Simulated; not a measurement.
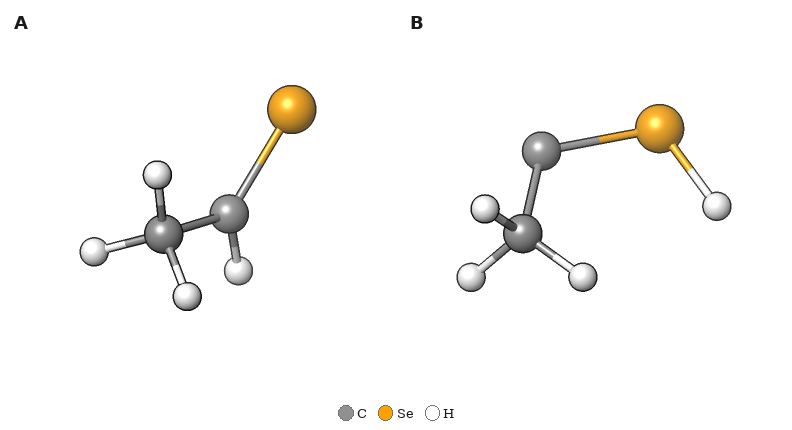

2 stationary structures of one formula. Geometries: PBE0-D4/def2-TZVP. Electronic energies: RHF-CCSD(T) (frozen core)/def2-TZVPP, without zero-point energy. No frequency run is at hand to confirm each as a minimum. Each is one conformer, not always the lowest.

### Which is lowest in energy, and by how much?

A is lowest (Cs); B lies 50.1 kcal/mol above it (Cs).

Give E(B) − E(A) in kcal/mol at these levels too: RHF-CCSD(T) (frozen core)/def2-TZVPP; PBE0-D4/def2-TZVPP; B3LYP-D4/def2-TZVPP; r2SCAN-D4/def2-TZVPP; ωB97M-V/def2-TZVPP; PBE0-D4/def2-TZVP; PBE-D4/def2-TZVPP.

| level | E(B) − E(A) (kcal/mol) |
| --- | --- |
| RHF-CCSD(T) (frozen core)/def2-TZVPP | +50.1 |
| PBE0-D4/def2-TZVPP | +49.0 |
| B3LYP-D4/def2-TZVPP | +48.5 |
| r2SCAN-D4/def2-TZVPP | +48.1 |
| ωB97M-V/def2-TZVPP | +48.4 |
| PBE0-D4/def2-TZVP | +49.0 |
| PBE-D4/def2-TZVPP | +47.3 |

Timing: 14 timed runs behind this (inputs of 7 atoms) took 1.9 to 51 s of wall time each (median 4.2 s), on 2 threads of Arm Neoverse V1. The hosts were shared with other jobs. The program was a development build.
